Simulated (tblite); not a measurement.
Frequency calculation, with input and output: C$_{6}$H$_{4}$F$_{3}$N

- system: C$_{6}$H$_{4}$F$_{3}$N (4-(trifluoromethyl)pyridine), SMILES FC(F)(F)c1ccncc1
- method: GFN2-xTB harmonic vibrations, gas phase (tblite 0.8.0)

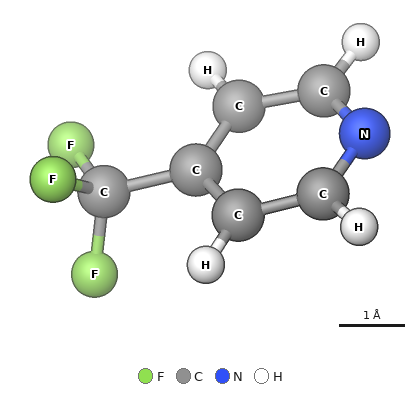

Fig. 1: The structure (ball-and-stick view, seen at a tilt). Bond lengths as drawn: C–C 1.39 to 1.51 Å, C–F 1.34 Å, C–H 1.08 Å and C–N 1.32 Å.

**Results in brief**

```json
{"quantity": "outcome", "value": "converged"}
{"quantity": "total energy", "value": "−870.7320 eV"}
{"quantity": "zero-point energy", "value": "55.8570 kcal/mol"}
{"quantity": "hardware", "value": "1 CPU thread, shared host"}
{"quantity": "wall time", "value": "0.81 s"}
{"quantity": "peak memory", "value": "0.19 GiB"}
```

**Input**
```
{"job": {"kind": "ir", "xc": "GFN2-xTB", "basis": "xTB"}, "charge": 0, "multiplicity": 1}
F      2.548005     0.525827     0.922799
C      1.963481    -0.045320    -0.145263
F      2.474475    -1.278071    -0.247240
F      2.394003     0.639818    -1.219127
C      0.462089    -0.030672    -0.036820
C     -0.193050     1.191444     0.052044
C     -1.577298     1.172722     0.147259
N     -2.287781     0.059756     0.157568
C     -1.655264    -1.095442     0.077117
C     -0.274309    -1.206139    -0.022394
H      0.359355     2.117684     0.046229
H     -2.142510     2.091871     0.217986
H     -2.281601    -1.976779     0.092155
H      0.209049    -2.167646    -0.086645
```

The first line tells a small driver script what to run in tblite; the rest is the geometry in Å.

Launched with:
```bash
OMP_NUM_THREADS=1 python <driver script> task.json out
```

**Log**
```
mode    cm-1     km/mol
  1      -6.5      0.04
  2     117.3      4.92
  3     169.1      3.85
  4     290.6      2.68
  5     320.1      6.99
  6     323.4      0.01
  7     367.4      5.79
  8     445.9      2.10
  9     519.2      2.05
 10     571.6     17.44
 11     603.6     50.31
 12     627.5      1.41
 13     708.0      0.43
 14     747.3      4.24
 15     800.0     24.16
 16     884.8      0.15
 17     914.1      0.43
 18     926.0      0.07
 19     992.5      4.44
 20    1042.0    318.61
 21    1065.1    191.04
 22    1080.6    137.54
 23    1098.5      3.35
 24    1119.4     24.09
 25    1201.5      0.50
 26    1248.8    142.23
 27    1261.6      5.00
 28    1273.8     12.38
 29    1377.8     18.19
 30    1461.0     24.77
 31    1571.7     20.64
 32    1574.5     14.37
 33    3072.3      6.51
 34    3073.0     15.63
 35    3105.6      5.75
 36    3110.7      6.34
ZPE 233.708  H(298)-E 257.937  G(298)-E 144.463 kJ/mol  S 380.59 J/(mol K)
```

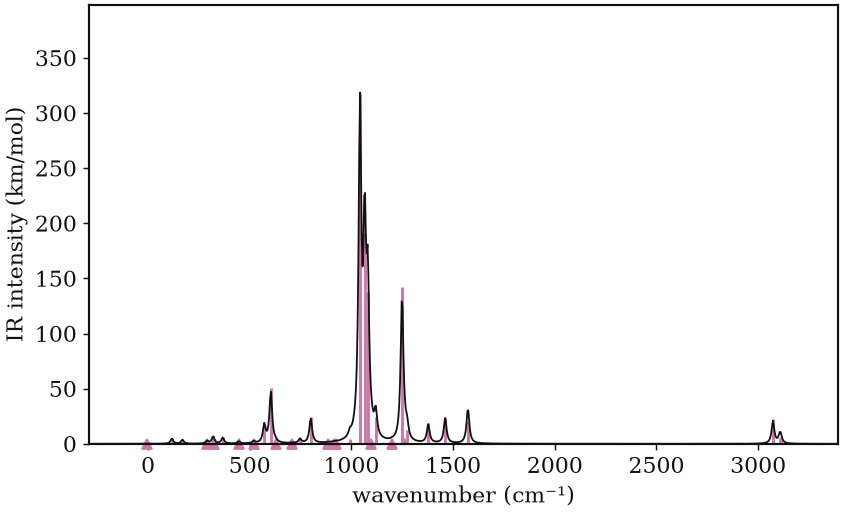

Fig. 2: Harmonic infrared spectrum, unscaled: sticks (degenerate modes added up, dark ones marked on the axis) with a Lorentzian envelope of 16 cm⁻¹ full width, scaled to the tallest stick. 36 modes from 6i to 3111 cm⁻¹, none imaginary beyond the noise of the force constants (under 8i cm⁻¹). The strongest line is at 1042 cm⁻¹ (319 km/mol).

Hardware used: one thread of Arm Neoverse N1. The machine was shared with other jobs.
